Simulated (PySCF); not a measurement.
Si₃PH₇O: EPR calculation

The run: EPR calculation of Si₃PH₇O, multiplicity 3, SMILES [SiH3]O[Si]P[SiH3]. Method and program: UKS BHandHLYP, IGLO-III on O P Si, pcH-1 on H, non-relativistic, mean-field spin-orbit, GIAO (PySCF 2.14.0).

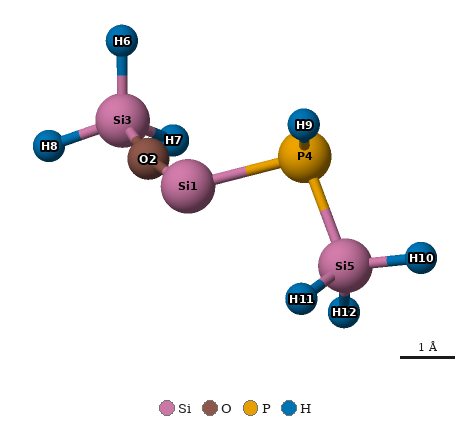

Figure 1. The input geometry (ball-and-stick view, seen at an oblique angle; atoms are numbered from 1 in the order of the input).

The input:
```
{"job": {"kind": "epr", "xc": "BHandHLYP"}, "charge": 0, "multiplicity": 3}
Si    -0.003478    -0.526647     0.991017
O     -1.545919    -0.835434     0.483370
Si    -3.088395    -0.831279    -0.112313
P      0.937708     1.365686     0.198055
Si     2.930734     0.471873    -0.402921
H     -3.878506     0.266710     0.520191
H     -3.056030    -0.626040    -1.590623
H     -3.729353    -2.141755     0.193150
H      1.378652     1.968591     1.419074
H      3.876411     1.585843    -0.725038
H      3.536521    -0.377780     0.665135
H      2.680152    -0.347401    -1.622210
```

The first line tells a small driver script what to run in PySCF; the rest is the geometry in Å.

Machine: 1 CPU thread, shared host.

Launch command:
```bash
OMP_NUM_THREADS=1 python <driver script> task.json out
```

Output:
```
UKS, coarse grid
  cycle   1  E = -1289.16901880  |g| = 5.29e-01
  cycle   2  E = -1289.07617126  |g| = 7.38e-01
  cycle   3  E = -1289.27520188  |g| = 5.92e-02
  cycle   4  E = -1289.27740640  |g| = 1.84e-02
  cycle   5  E = -1289.27777382  |g| = 6.32e-03
  cycle   6  E = -1289.27788008  |g| = 4.23e-03
  cycle   7  E = -1289.27793009  |g| = 1.37e-03
  cycle   8  E = -1289.27794062  |g| = 7.36e-04
  cycle   9  E = -1289.27794162  |g| = 2.78e-04
UKS, final grid
  cycle   1  E = -1289.27793935  |g| = 1.86e-04
  cycle   2  E = -1289.27793942  |g| = 1.43e-04
  cycle   3  E = -1289.27793944  |g| = 6.82e-05
  cycle   4  E = -1289.27793946  |g| = 5.22e-05
  cycle   5  E = -1289.27793946  |g| = 7.97e-06
E = -1289.27793946 Eh   <S^2> = 2.0110 (exact 2.0000)
g shifts (ppm)      1          2          3
  rmc          -159       -159       -159
  gc             33         25         32
  oz_so       -1864         76       1159
  total       -1989        -57       1033
hyperfine (MHz)  atom isotope    a_iso     a_fc   dipolar eigenvalues
    0  29Si    -488.35    -489.76    -72.36     -1.93     74.29
    1   17O     -44.47     -44.44     -7.38     -3.05     10.43
    2  29Si      -2.89      -2.91     -2.02      0.83      1.19
    3   31P     -26.64     -25.92    -73.54    -66.80    140.33
    4  29Si     -24.92     -24.94     -1.92      0.62      1.30
    5    1H       2.94       2.94     -1.05     -0.87      1.92
    6    1H       3.19       3.19     -1.03     -0.84      1.87
    7    1H      -1.12      -1.12     -0.98     -0.97      1.94
    8    1H      30.34      30.31     -4.93      0.62      4.31
    9    1H      14.51      14.51     -1.12     -0.60      1.72
   10    1H       1.72       1.72     -1.79     -0.99      2.78
   11    1H      -0.85      -0.85     -1.89     -0.67      2.56
zero-field splitting (cm-1)  D = -0.2178  E = -0.0247  (spin-spin 0.1375, spin-orbit -0.3527)
```

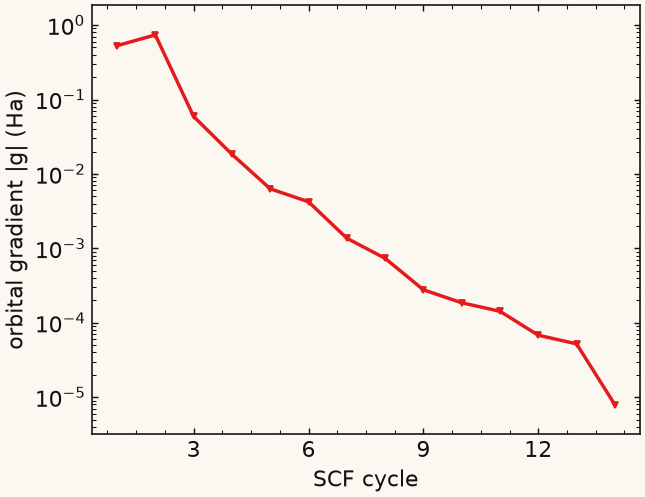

Figure 2. Convergence of the self-consistent field: orbital gradient |g| against the SCF cycle. All cycles printed in the log are drawn one after another.

Results in brief:

| quantity | value |
| --- | --- |
| outcome | converged |
| total energy | −1289.277939 hartree |
| ⟨S²⟩ | 2.011 |
| isotropic g | 2.0020 |
| wall time | 2.4 min |
| peak memory | 0.93 GiB |

Hardware: one thread of Arm Neoverse V1. The machine was shared with other jobs.
